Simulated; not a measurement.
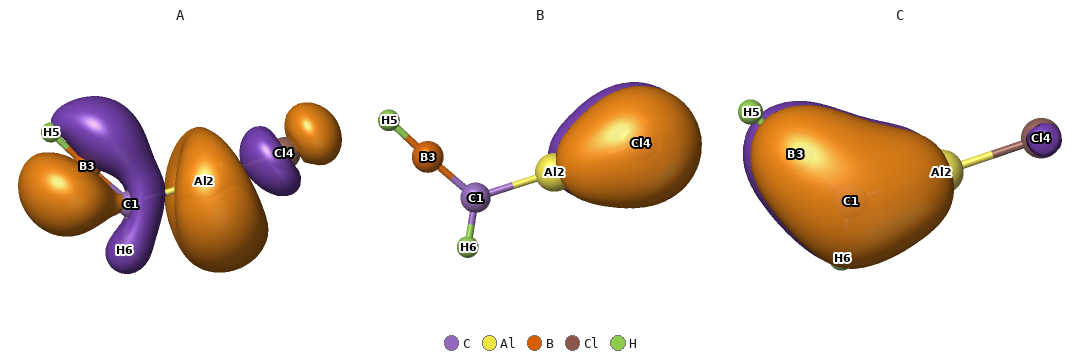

CH2AlBCl (charge +1). Three frontier orbitals at ±0.08 Å⁻³ᐟ² (orange and purple are the two phases), in no order.

Geometry: r2SCAN-D4/def2-SVP.

Method: isolated molecule in a Gaussian basis; Kohn-Sham density functional theory, functional PBE0.

The calculation's input:

```
basis:
  gaussian: {orbitals: def2-TZVPD}
crystal:
  periodic: [false, false, false]
  atoms:
    - symbol: C
      position_ang: [-0.332206, 1.216590, -1.675655]
    - symbol: Al
      position_ang: [-1.040376, 2.159887, -0.272410]
    - symbol: B
      position_ang: [-0.181493, -0.171265, -1.633714]
    - symbol: Cl
      position_ang: [-1.826007, 3.175133, 1.293555]
    - symbol: H
      position_ang: [-0.075814, -1.348849, -1.545660]
    - symbol: H
      position_ang: [-0.028751, 1.802344, -2.560376]
total_charge: 1
hamiltonian: {xc: pbe0}
output: {forces: true, orbitals: {seedname: orbitals}}
```

Run with:

```sh
dft run input.yaml --threads 1 --pin off --max-ram 2610MiB --events-out events.jsonl --progress --plain --runs-dir runs
```

Q: Which picture is the HOMO−1, the HOMO and the LUMO?

A: B is the HOMO−1 (−15.16 eV). It lies mainly on Cl4 (about 85 %); it changes sign across the molecular plane (π type). C is the HOMO (−12.90 eV). Its weight (Hirshfeld) is mainly on C1 (about 50 %), B3 (about 30 %) and Al2 (about 15 %); it changes sign across the molecular plane (π type); π-bonding across C1–B3. A is the LUMO (−7.51 eV). It lies mainly on Al2 (about 45 %), B3 (about 25 %), Cl4 (about 15 %) and C1 (about 10 %); it is symmetric in the molecular plane (an in-plane orbital: σ, lone-pair or in-plane π type).

Q: What is the HOMO–LUMO gap?

A: 5.39 eV between the orbital energies.

Time and hardware: the run behind this (6 atoms in its input) took 14 s (wall time) on one thread of Intel Xeon at 2.5 GHz (Skylake/Cascade Lake). The host was shared with other jobs. The program was a development build.
